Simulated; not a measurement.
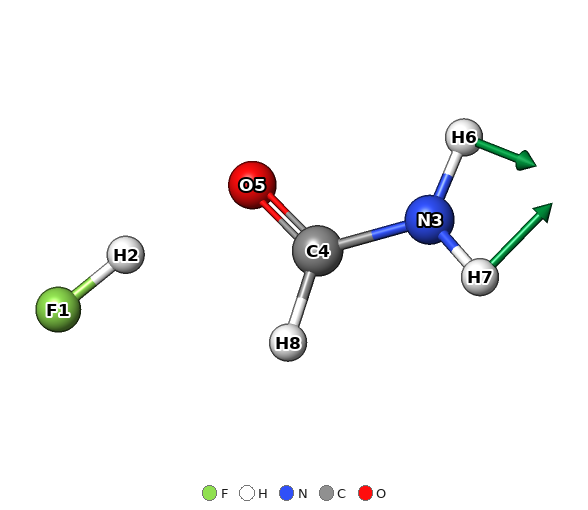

The arrows show one normal mode. Harmonic vibrations computed with RKS PBE0-D4/def2-TZVP at a stationary point of the same level.

### What kind of motion is it?

Mostly angle bending.

### At what wavenumber does it lie?

1627 cm⁻¹; it is mode 13 of 18 counted from the lowest.

The PBE0-D4/def2-TZVP vibrational analysis behind this (8 atoms in its input) needed 44 s of wall time on 4 threads of Arm Neoverse V1. The host was shared with other jobs. The program was a development build.
